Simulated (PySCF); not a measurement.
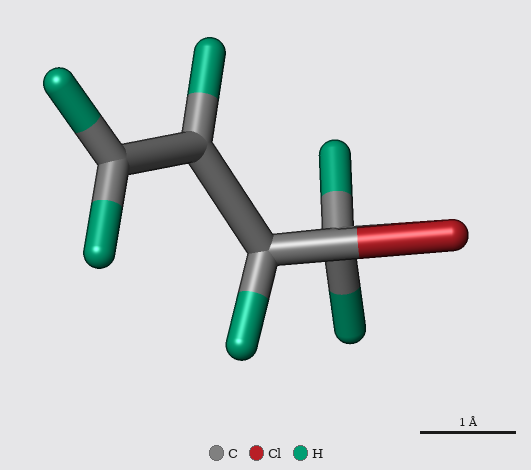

This is the input geometry for a relaxation of C4H6Cl (charge +1). The picture is a stick view, seen from a free direction.

The start comes from GFN2-xTB.

The calculation used PBE0-D3(BJ)/def2-SVP geometry optimisation, gas phase (PySCF).

```xyz
11

C     1.9769    0.1164   -0.0025
C     0.7572   -0.4226   -0.1138
C    -0.3968    0.3819   -0.4007
C    -1.7137   -0.1732   -0.7503
Cl   -1.8231    0.3184    0.9819
H     2.1461    1.1782   -0.0895
H     2.8467   -0.4986    0.1581
H     0.6139   -1.4899   -0.0149
H    -0.2210    1.4340   -0.6077
H    -2.3776    0.4067   -1.3842
H    -1.8033   -1.2486   -0.8777
```

Question: Where does the relaxation end?

Answer: Cl5 moves most after the best rigid fit: 0.27 Å. By element the largest moves are Cl 0.27 Å, C 0.11 Å, H 0.08 Å. Among the contacts that change: C3–Cl5 1.987 → 2.317 Å, C2–C3 1.436 → 1.406 Å, C1–C2 1.338 → 1.363 Å, C1–H7 1.077 → 1.095 Å. Among the angles between lasting bonds that change: C3–C4–Cl5 73.9° → 89.6°, C3–C4–H10 119.0° → 115.9°, Cl5–C4–H10 112.2° → 109.4°. After 7 geometry steps the energy has fallen by 0.178 eV. Largest force component: 0.8 eV/Å at the start, 0.011 eV/Å at the end.

Final geometry:

```xyz
11

C     2.0002    0.1195   -0.0181
C     0.7710   -0.4533   -0.1589
C    -0.3323    0.3542   -0.4885
C    -1.6975   -0.1479   -0.6804
Cl   -2.0957    0.3208    1.0142
H     2.1389    1.2032   -0.1023
H     2.8924   -0.4867    0.1696
H     0.6401   -1.5358   -0.0633
H    -0.1845    1.4369   -0.5972
H    -2.3249    0.4244   -1.3742
H    -1.8023   -1.2325   -0.8021
```

The end point in the same view:

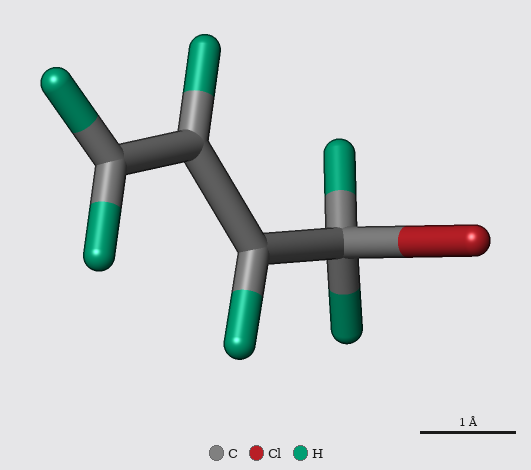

Timing: the PBE0-D3(BJ)/def2-SVP geometry optimisation behind this (11 atoms in its input) took 44 s on one thread (processor not recorded).
